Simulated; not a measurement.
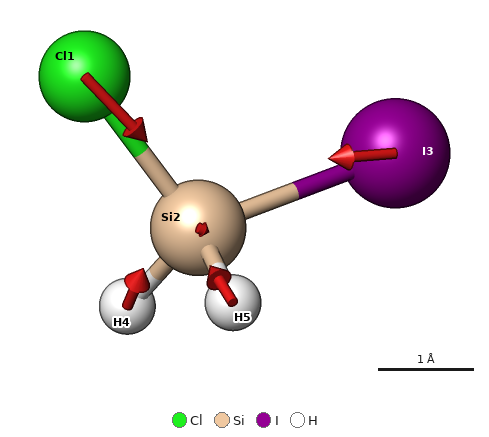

A relaxation of SiH$_{2}$ICl. The starting structure is drawn; red arrows show the displacements, magnified 30 times. The two geometries are superimposed by the best rigid fit.

A ball-and-stick model, seen at a tilt.

All numbers below come from an electronic-structure code, RKS PBE0-D4/def2-TZVP. (force threshold 0.005 eV/Å; at most 200 steps)

> What happened in the run?

After 4 geometry steps the energy has fallen by 0.022 eV. Largest force component: 0.48 eV/Å at the start, 0.00027 eV/Å at the end. Cl1 moves most after the best rigid fit: 0.034 Å. Largest moves by element: Cl 0.034 Å, I 0.027 Å, H 0.021 Å, Si 0.005 Å. Some distances before and after: Cl1–Si2 2.073 → 2.044 Å, Si2–I3 2.456 → 2.427 Å, Si2–H4 1.497 → 1.477 Å. The run took of the order of 16 core-seconds on a shared host.
